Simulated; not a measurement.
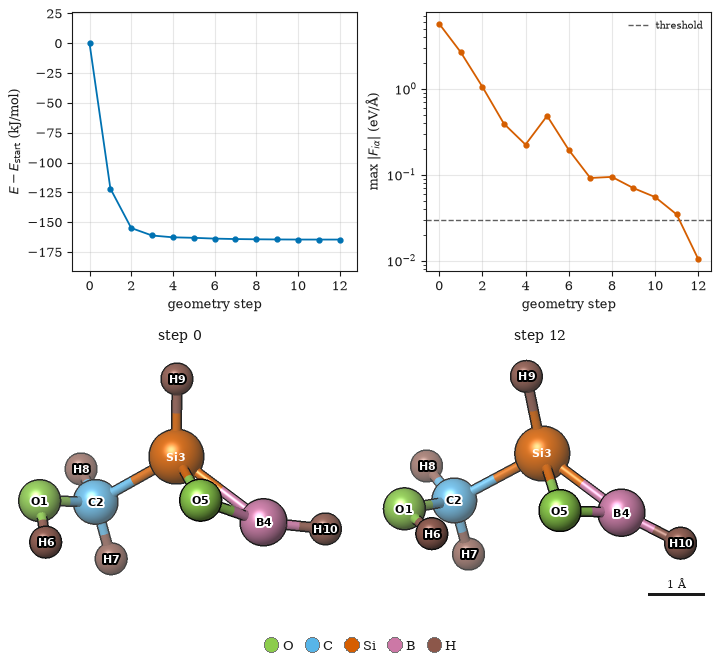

First and last geometry of a relaxation of CH5BO2Si (coarse preliminary run), with the history of the run. A ball-and-stick model, seen at a tilt.

The start comes from a force field.

All numbers below come from RKS PBE-D4/def2-SVP.

Input
```yaml
crystal:
  periodic: [false, false, false]
  atoms:
    - {symbol: O, position_ang: [-1.590500, 0.804800, -0.950100]}
    - {symbol: C, position_ang: [-1.134300, -0.354700, -0.454800]}
    - {symbol: Si, position_ang: [0.705600, -0.275600, -0.383400]}
    - {symbol: B, position_ang: [1.581200, -0.119100, 1.462000]}
    - {symbol: O, position_ang: [1.200600, 1.002900, 0.578100]}
    - {symbol: H, position_ang: [-1.609300, 1.522400, -0.219400]}
    - {symbol: H, position_ang: [-1.521300, -0.560700, 0.559700]}
    - {symbol: H, position_ang: [-1.380300, -1.163600, -1.139200]}
    - {symbol: H, position_ang: [1.521700, -0.184600, -1.571800]}
    - {symbol: H, position_ang: [2.309900, -0.723000, 2.121900]}
basis:
  gaussian: {orbitals: def2-SVP}
hamiltonian: {xc: pbe, dispersion: d4}
relax: {f_tol: 0.03, max_steps: 200}
```

Launched with:
```bash
dft run in.yaml --threads 4 --pin off --events-out ev --progress --plain --max-ram 10444MiB
```

> Did the run converge, and what did it change?

It converged. After 12 geometry steps the energy has fallen by 164.5 kJ/mol. The largest force component goes from 5.7 to 0.01 eV/Å. The largest move after the best rigid fit is that of H6, 0.52 Å. Largest moves by element: H 0.52 Å, Si 0.24 Å, O 0.22 Å, B 0.18 Å, C 0.08 Å. Near-neighbour distances that change, for instance: Si3–O5 1.675 → 1.856 Å, B4–O5 1.478 → 1.335 Å, Si3–B4 2.049 → 1.945 Å, O1–C2 1.341 → 1.420 Å. Bond angles that change, for instance: Si3–B4–H10 138.2° → 161.2°, O5–B4–H10 154.4° → 132.9°, Si3–B4–O5 53.8° → 65.9°. Among other motions, torsion angles change about B4–O5 by about 55°, O1–C2 by about 25°.

| step | E − E(0), kJ/mol | largest force component, eV/Å |
| --- | --- | --- |
| 0 | 0.00 | 5.7290 |
| 1 | -121.77 | 2.6706 |
| 2 | -154.84 | 1.0598 |
| 3 | -161.10 | 0.3921 |
| 4 | -162.61 | 0.2240 |
| 5 | -163.03 | 0.4840 |
| 6 | -163.70 | 0.1949 |
| 7 | -164.08 | 0.0915 |
| 8 | -164.27 | 0.0942 |
| 9 | -164.40 | 0.0697 |
| 10 | -164.49 | 0.0549 |
| 11 | -164.51 | 0.0344 |
| 12 | -164.51 | 0.0104 |

A run of the calculation behind this (10 atoms in its input) took 15 s (wall time) on 4 threads of Arm Neoverse V1. The host was shared, and the program was a development build.
